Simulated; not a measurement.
# Geometry relaxation, with input and output: C2H5AlFNO (part 1 of 2)

System: C2H5AlFNO, SMILES CN=[C](F)[AlH][OH].
Method: RKS PBE0-D4/6-31G.

It belongs to a series of runs on one base structure; here: start relaxed. Figures and captions count atoms from 1; the log counts them from 0 in places.

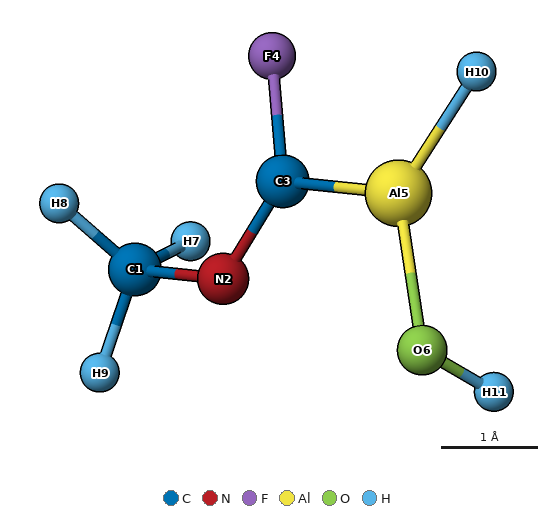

**Figure 1.** The starting structure (ball-and-stick view, seen at a tilt; atoms are numbered from 1 in the order of the input). Sticks mark near contacts. Bond lengths as drawn: Al–C 1.96 Å, Al–H 1.59 Å, Al–O 1.85 Å, C–F 1.45 Å, C–H 1.08 to 1.15 Å, C–N 1.27 to 1.49 Å and H–O 1.00 Å.

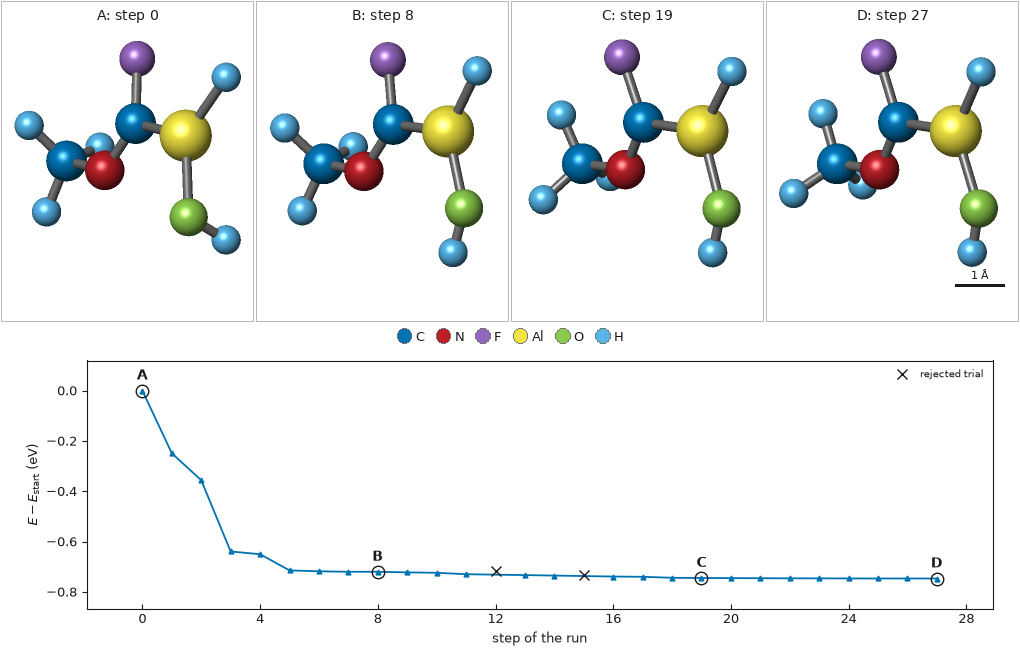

**Figure 2.** Frames of the relaxation (ball-and-stick view, seen at a tilt) above the curves, on which the letters mark them (the first geometry is step 0 here and step 1 in the log).

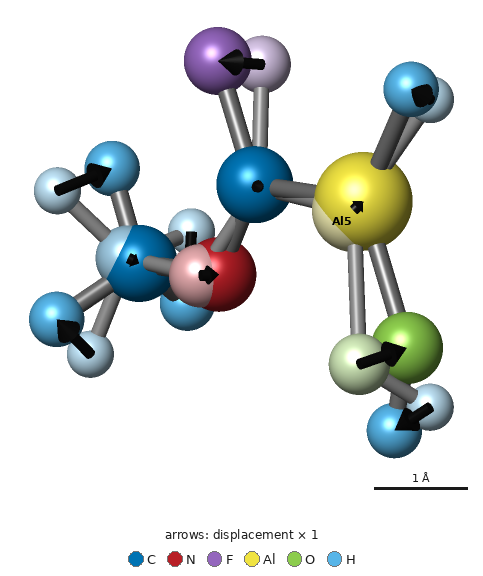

**Figure 3.** Start (faint) and end (solid) with the displacements as black arrows, at true length (ball-and-stick view, seen at a tilt). The two geometries are laid on each other by the best rigid fit. The atom that moves furthest after the best rigid fit is H7 (0.78 Å). Largest moves by element: H 0.78 Å, O 0.64 Å, F 0.59 Å, N 0.22 Å, Al 0.14 Å, C 0.13 Å. Among the contacts that change: Al5–O6 1.845 → 1.711 Å, C1–H9 1.147 → 1.094 Å, O6–H11 1.001 → 0.959 Å, C1–N2 1.488 → 1.460 Å. Among the angles that change: Al5–O6–H11 105.0° → 138.4°, N2–C1–H8 108.3° → 113.7°, H7–C1–H8 113.7° → 109.6°. After 27 geometry steps the energy has fallen by 0.747 eV. The largest force component goes from 2.2 to 0.014 eV/Å. The line search rejected the trial steps at points 12, 15 (counted from 0) and went back. (Atoms are counted from 1 in the order of the input.)

These pictures come from the run below.

## The input
```yaml
crystal:
  periodic: [false, false, false]
  atoms:
    - { symbol: C, position_ang: [-0.4143, -1.9031, 0.9897] }
    - { symbol: "N", position_ang: [-0.4811, -0.5929, 0.2884] }
    - { symbol: C, position_ang: [0.5578, -0.0455, -0.1933] }
    - { symbol: F, position_ang: [1.8784, -0.6378, -0.0516] }
    - { symbol: Al, position_ang: [0.4723, 1.6768, -1.1204] }
    - { symbol: O, position_ang: [-1.1563, 2.5279, -1.2894] }
    - { symbol: H, position_ang: [0.2027, -1.7913, 1.8888] }
    - { symbol: H, position_ang: [-0.0414, -2.6376, 0.2977] }
    - { symbol: H, position_ang: [-1.4924, -2.1001, 1.3284] }
    - { symbol: H, position_ang: [1.7907, 2.3727, -1.6621] }
    - { symbol: H, position_ang: [-1.2512, 3.074, -0.4558] }
basis:
  gaussian: { orbitals: "6-31G" }
hamiltonian:
  xc: pbe0
  dispersion: d4
relax:
  f_tol: 0.02
  max_steps: 40
scf:
  lower_state_search: "off"
```

Launched with:
```bash
dft run input.yaml --threads 1 --pin off --max-ram 2048MiB --backend cpu --events-out ev --progress --plain --runs-dir out
```

## The program's output
```
The last accepted step is kept in [file] (removed where the run ends without a failure and the disk answers)
Engine: dft, aarch64-unknown-linux-gnu
Functional definition: PBE0
  parameter a = 0.25
  parameter kappa = 0.804
  parameter beta = 0.06672455060314922
  exchange = (1 - a)*pbe_x(kappa = kappa, mu = beta*pi^2/3) + a*exact_x
  correlation = pbe_c(beta = beta)
these checks for a lower state are left out or cut short: stability, starts, cluster_reference, orbital_swaps, neighbouring_geometries, increment
927 factors; integrals over basis functions are off by at most 1.6e-4 eV
mean field evaluation 1: about -14982.4615 eV, gradient 6.4e1 eV
mean field evaluation 2: about -14951.6709 eV, gradient 1.3e2 eV
mean field evaluation 4: about -14990.5071 eV, gradient 7.4e0 eV
mean field evaluation 8: about -14990.6439 eV, gradient 4.1e-1 eV
mean field evaluation 16: about -14990.6443 eV, gradient 2.5e-6 eV
mean field -14990.64434374 eV, -550.8960186089 hartree, gradient 4.0e-6 eV, S^2 0.000000; 0 other end points of the search recorded, 0 dependent functions left out
the calculation of the forces begins
reference -14990.64437765 eV, -550.8960198551 hartree; 27, 27 occupied and 41, 41 virtual orbitals, 927 factors
relax step   1: F+E_penalty+E_count = -14990.81287361 eV  Δ(F+E_penalty+E_count) = +0.000e0 eV  max|allowed force component| = 2.200e0 eV/Å  Δτ_max = 0.0000 Å  (15 SCF iters, accepted)
these checks for a lower state are left out or cut short: stability, starts, cluster_reference, orbital_swaps, neighbouring_geometries, increment
927 factors; integrals over basis functions are off by at most 1.5e-4 eV
mean field -14990.89387974 eV, -550.9051888875 hartree, gradient 2.1e-6 eV, S^2 0.000000; 0 other end points of the search recorded, 0 dependent functions left out
[... from here on the field's lines of each further geometry are left out, up to the last ...]
relax step   2: F+E_penalty+E_count = -14991.06232616 eV  Δ(F+E_penalty+E_count) = -2.495e-1 eV  max|allowed force component| = 2.128e0 eV/Å  Δτ_max = 0.1592 Å  (21 SCF iters, accepted)
relax step   3: F+E_penalty+E_count = -14991.16919249 eV  Δ(F+E_penalty+E_count) = -1.069e-1 eV  max|allowed force component| = 2.889e0 eV/Å  Δτ_max = 0.1946 Å  (20 SCF iters, accepted)
relax step   4: F+E_penalty+E_count = -14991.45248353 eV  Δ(F+E_penalty+E_count) = -2.833e-1 eV  max|allowed force component| = 1.017e0 eV/Å  Δτ_max = 0.1997 Å  (20 SCF iters, accepted)
relax step   5: F+E_penalty+E_count = -14991.46324904 eV  Δ(F+E_penalty+E_count) = -1.077e-2 eV  max|allowed force component| = 7.610e-1 eV/Å  Δτ_max = 0.2000 Å  (26 SCF iters, accepted)
relax step   6: F+E_penalty+E_count = -14991.52761861 eV  Δ(F+E_penalty+E_count) = -6.437e-2 eV  max|allowed force component| = 2.535e-1 eV/Å  Δτ_max = 0.1468 Å  (21 SCF iters, accepted)
relax step   7: F+E_penalty+E_count = -14991.53114767 eV  Δ(F+E_penalty+E_count) = -3.529e-3 eV  max|allowed force component| = 1.012e-1 eV/Å  Δτ_max = 0.0578 Å  (21 SCF iters, accepted)
relax step   8: F+E_penalty+E_count = -14991.53303598 eV  Δ(F+E_penalty+E_count) = -1.888e-3 eV  max|allowed force component| = 8.549e-2 eV/Å  Δτ_max = 0.0415 Å  (21 SCF iters, accepted)
relax step   9: F+E_penalty+E_count = -14991.53317357 eV  Δ(F+E_penalty+E_count) = -1.376e-4 eV  max|allowed force component| = 8.371e-2 eV/Å  Δτ_max = 0.0065 Å  (14 SCF iters, accepted)
relax step  10: F+E_penalty+E_count = -14991.53543873 eV  Δ(F+E_penalty+E_count) = -2.265e-3 eV  max|allowed force component| = 2.616e-1 eV/Å  Δτ_max = 0.1962 Å  (20 SCF iters, accepted)
relax step  11: F+E_penalty+E_count = -14991.53713309 eV  Δ(F+E_penalty+E_count) = -1.694e-3 eV  max|allowed force component| = 1.509e-1 eV/Å  Δτ_max = 0.0135 Å  (15 SCF iters, accepted)
relax step  12: F+E_penalty+E_count = -14991.54277799 eV  Δ(F+E_penalty+E_count) = -5.645e-3 eV  max|allowed force component| = 5.834e-2 eV/Å  Δτ_max = 0.1123 Å  (19 SCF iters, accepted)
relax step  13: F+E_penalty+E_count = -14991.53143809 eV  Δ(F+E_penalty+E_count) = +1.134e-2 eV  max|allowed force component| = 6.586e-1 eV/Å  Δτ_max = 0.1951 Å  (20 SCF iters, rejected (line search))
relax step  14: F+E_penalty+E_count = -14991.54634440 eV  Δ(F+E_penalty+E_count) = -3.566e-3 eV  max|allowed force component| = 1.532e-1 eV/Å  Δτ_max = 0.0975 Å  (21 SCF iters, accepted)
relax step  15: F+E_penalty+E_count = -14991.54813074 eV  Δ(F+E_penalty+E_count) = -1.786e-3 eV  max|allowed force component| = 1.862e-1 eV/Å  Δτ_max = 0.0975 Å  (20 SCF iters, accepted)
relax step  16: F+E_penalty+E_count = -14991.54656299 eV  Δ(F+E_penalty+E_count) = +1.568e-3 eV  max|allowed force component| = 3.322e-1 eV/Å  Δτ_max = 0.0599 Å  (19 SCF iters, rejected (line search))
relax step  17: F+E_penalty+E_count = -14991.55205206 eV  Δ(F+E_penalty+E_count) = -3.921e-3 eV  max|allowed force component| = 8.180e-2 eV/Å  Δτ_max = 0.0299 Å  (21 SCF iters, accepted)
relax step  18: F+E_penalty+E_count = -14991.55304277 eV  Δ(F+E_penalty+E_count) = -9.907e-4 eV  max|allowed force component| = 1.495e-1 eV/Å  Δτ_max = 0.0750 Å  (20 SCF iters, accepted)
relax step  19: F+E_penalty+E_count = -14991.55693864 eV  Δ(F+E_penalty+E_count) = -3.896e-3 eV  max|allowed force component| = 6.011e-2 eV/Å  Δτ_max = 0.0727 Å  (20 SCF iters, accepted)
relax step  20: F+E_penalty+E_count = -14991.55785253 eV  Δ(F+E_penalty+E_count) = -9.139e-4 eV  max|allowed force component| = 9.699e-2 eV/Å  Δτ_max = 0.0536 Å  (20 SCF iters, accepted)
relax step  21: F+E_penalty+E_count = -14991.55821792 eV  Δ(F+E_penalty+E_count) = -3.654e-4 eV  max|allowed force component| = 9.952e-2 eV/Å  Δτ_max = 0.0500 Å  (21 SCF iters, accepted)
relax step  22: F+E_penalty+E_count = -14991.55870106 eV  Δ(F+E_penalty+E_count) = -4.831e-4 eV  max|allowed force component| = 3.509e-2 eV/Å  Δτ_max = 0.0047 Å  (15 SCF iters, accepted)
relax step  23: F+E_penalty+E_count = -14991.55915723 eV  Δ(F+E_penalty+E_count) = -4.562e-4 eV  max|allowed force component| = 5.880e-3 eV/Å  Δτ_max = 0.0266 Å  (21 SCF iters, accepted)
relax step  24: F+E_penalty+E_count = -14991.55920753 eV  Δ(F+E_penalty+E_count) = -5.030e-5 eV  max|allowed force component| = 8.889e-2 eV/Å  Δτ_max = 0.0902 Å  (20 SCF iters, accepted)
relax step  25: F+E_penalty+E_count = -14991.55955456 eV  Δ(F+E_penalty+E_count) = -3.470e-4 eV  max|allowed force component| = 4.769e-2 eV/Å  Δτ_max = 0.0139 Å  (22 SCF iters, accepted)
relax step  26: F+E_penalty+E_count = -14991.55975452 eV  Δ(F+E_penalty+E_count) = -2.000e-4 eV  max|allowed force component| = 2.781e-2 eV/Å  Δτ_max = 0.0080 Å  (15 SCF iters, accepted)
the calculation of the forces begins
reference -14991.38985752 eV, -550.9234157347 hartree; 27, 27 occupied and 41, 41 virtual orbitals, 927 factors
relax step  27: F+E_penalty+E_count = -14991.55980018 eV  Δ(F+E_penalty+E_count) = -4.566e-5 eV  max|allowed force component| = 2.570e-2 eV/Å  Δτ_max = 0.0115 Å  (14 SCF iters, accepted)
these checks for a lower state are left out or cut short: stability, starts, cluster_reference, orbital_swaps, neighbouring_geometries, increment
927 factors; integrals over basis functions are off by at most 1.7e-4 eV
mean field -14991.38985674 eV, -550.9234157062 hartree, gradient 8.0e-6 eV, S^2 0.000000; 0 other end points of the search recorded, 0 dependent functions left out
the calculation of the forces begins
reference -14991.38989073 eV, -550.9234169552 hartree; 27, 27 occupied and 41, 41 virtual orbitals, 927 factors
relax step  28: F+E_penalty+E_count = -14991.55984438 eV  Δ(F+E_penalty+E_count) = -4.420e-5 eV  max|allowed force component| = 1.439e-2 eV/Å  Δτ_max = 0.0183 Å  (14 SCF iters, accepted)
Total energy: -14991.55987837 eV, -550.9296638858 hartree
Atom 0 at    -0.423264    -1.791627     1.059644 Å, force    -0.003389    -0.013987     0.009667 eV/Å
Atom 1 at    -0.383321    -0.468914     0.442044 Å, force    -0.000935     0.007487    -0.003391 eV/Å
Atom 2 at     0.553972    -0.052104    -0.291244 Å, force     0.014219    -0.014392    -0.004625 eV/Å
Atom 3 at     1.687548    -0.887478    -0.576766 Å, force    -0.012087     0.010811     0.003840 eV/Å
Atom 4 at     0.592112     1.746838    -1.121768 Å, force    -0.003373     0.005802     0.001693 eV/Å
Atom 5 at    -0.758255     2.753508    -0.820016 Å, force    -0.000788    -0.002531     0.000630 eV/Å
Atom 6 at    -0.506557    -1.661734     2.142706 Å, force     0.001320    -0.003178    -0.014356 eV/Å
Atom 7 at     0.449008    -2.410356     0.830633 Å, force    -0.009924     0.006228     0.003235 eV/Å
Atom 8 at    -1.331678    -2.299663     0.722823 Å, force     0.011273     0.004924     0.004910 eV/Å
Atom 9 at     1.772873     2.298462    -2.028234 Å, force    -0.002802    -0.000873     0.000928 eV/Å
Atom 10 at    -1.587236     2.716166    -0.339424 Å, force     0.006486    -0.000291    -0.002533 eV/Å
Dipole moment:    -0.250268    -0.231536     0.246198 e Å
Checks for a lower state left out: stability, starts, cluster_reference, orbital_swaps, neighbouring_geometries, increment
```

## Trajectory as extended XYZ (Å, eV, eV/Å), 19 of the 28 frames kept, from step=1 to step=28
```
11
Properties=species:S:1:pos:R:3:forces:R:3 step=1 energy=-14990.81287
C    -0.4143   -1.9031    0.9897   -2.2004   1.2681   0.7807
N    -0.4811   -0.5929    0.2884    0.9591  -0.2310  -0.1002
C     0.5578   -0.0455   -0.1933   -0.2185  -0.2217   0.2615
F     1.8784   -0.6378   -0.0516   -0.6777   0.0905  -0.0210
Al    0.4723    1.6768   -1.1204   -1.1094   0.6771  -0.5231
O    -1.1563    2.5279   -1.2894    1.7693  -0.1490   1.4332
H     0.2027   -1.7913    1.8888    0.1495  -0.3451  -0.1719
H    -0.0414   -2.6376    0.2977    0.1743  -0.6699  -0.0158
H    -1.4924   -2.1001    1.3284    1.6694  -0.1758  -0.5697
H     1.7907    2.3727   -1.6621    0.1009   0.0448  -0.0932
H    -1.2512    3.0740   -0.4558   -0.6164  -0.2878  -0.9804
11
Properties=species:S:1:pos:R:3:forces:R:3 step=3 energy=-14991.16919
C    -0.4480   -1.8533    1.0059    0.4245   0.1802  -0.0854
N    -0.4804   -0.5397    0.3375   -0.0812  -0.3853  -0.1495
C     0.5297   -0.0174   -0.2080    0.1104   0.0492   0.4279
F     1.8122   -0.6697   -0.0992   -0.1389   0.0386  -0.1801
Al    0.5497    1.7458   -1.1181   -0.0204   0.0726  -0.2775
O    -0.9571    2.6327   -1.2831   -1.0908   0.6246   2.8892
H     0.2319   -1.8350    1.8666   -0.0238   0.0114  -0.0361
H    -0.0975   -2.6456    0.3316    0.0437   0.1631  -0.0323
H    -1.4394   -2.1126    1.3431   -0.3725   0.0467   0.1159
H     1.8863    2.3784   -1.7215   -0.0667  -0.0903  -0.0348
H    -1.5222    2.8596   -0.4344    1.2157  -0.7108  -2.6373
11
Properties=species:S:1:pos:R:3:forces:R:3 step=4 energy=-14991.45248
C    -0.4539   -1.8549    0.9880    0.0732   0.0000  -0.0214
N    -0.4720   -0.5455    0.3295   -0.0390  -0.1338   0.0378
C     0.5577    0.0068   -0.1391    0.0546   0.2504  -0.0714
F     1.8413   -0.6273   -0.0220   -0.0393  -0.0554   0.0040
Al    0.5748    1.7425   -1.1092   -0.3780   0.1045   0.0008
O    -0.8675    2.7144   -1.1337   -0.2989  -0.0687   1.0174
H     0.1865   -1.8421    1.8772   -0.0086   0.0171  -0.0100
H    -0.0640   -2.6275    0.3146   -0.0048   0.0352   0.0146
H    -1.4678   -2.1172    1.2801   -0.0590  -0.0018   0.0248
H     1.8206    2.3010   -1.8934    0.1617   0.0030  -0.1365
H    -1.5906    2.7931   -0.4716    0.5382  -0.1505  -0.8601
```

Time and hardware: the PBE0-D4/6-31G relaxation behind this (11 atoms in its input) took 3 min of wall time on one thread of Arm Neoverse N1. The host was shared with other jobs. The program was a development build.
